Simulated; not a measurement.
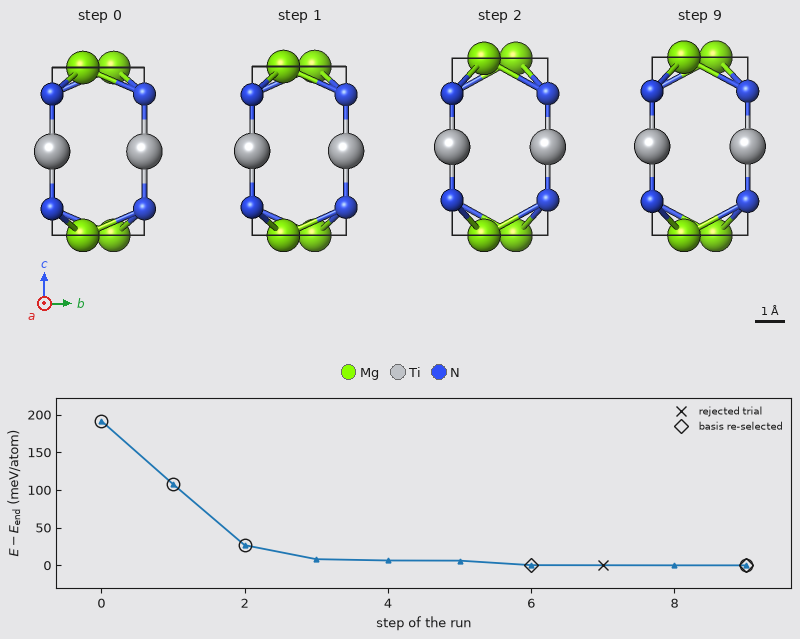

Frames of a relaxation of solid Mg₂TiN₂ (a generated structure, set up in P6/mmm) (coarse preliminary run), marked on the history of the run. The picture is a ball-and-stick view of the cell of the calculation, seen along the a axis.

Method: DFT PBE, scalar-relativistic, plane waves, PAW. Settings: plane-wave cutoff 420 eV; k-point mesh 6 × 6 × 4; occupations gaussian; smearing width 0.1 eV; collinear spin; cell and atoms relaxed; force threshold 0.04 eV/Å; at most 70 steps.

**Describe the path.**

The largest moves relative to the cell, 0.20 Å, are those of N atoms. Mg and Ti stay in place. Cell: a = b 3.720 → 3.852 Å (+3.5 %), c 5.860 → 6.222 Å (+6.2 %). Volume +13.8 %. Among the contacts that change: N–N 1.855 → 2.377 Å, Mg–N 2.339 → 2.522 Å, N–Ti 2.003 → 1.923 Å, Mg–Mg 2.148 → 2.224 Å. Bond angles that change, for instance: N–Mg–N 105.3° → 99.6°, N–Mg–N 125.3° → 127.7°. The space group stays P6/mmm (No. 191). The energy falls by 192 meV per atom in 6 accepted moves (9 points after the start). The largest force component goes from 3.1 to 0.0013 eV/Å. The pressure goes from 9.63 to 0.17 GPa. The line search rejected the trial step at point 7 of the run. At 2 points the geometry stayed and the basis and grid were re-selected for the new cell (energy shift of 6.0 meV per atom at most each time). The run may lie on a higher electronic state than the lowest, so the end point isn't shown to be the ground-state structure. The run took 39 s on 1 thread of AMD EPYC 9R45 96-Core Processor (Zen 5), on a shared host, peak memory 0.45 GiB. From step 0 to 1: N atoms move most (0.05 Å), volume +4.2 %, energy −83.9 meV per atom. From step 1 to 2: N atoms move most (0.20 Å), volume +8.8 %, energy −81.1 meV per atom. From step 2 to 9: N atoms move most (0.05 Å), volume +0.4 %, energy −26.9 meV per atom.
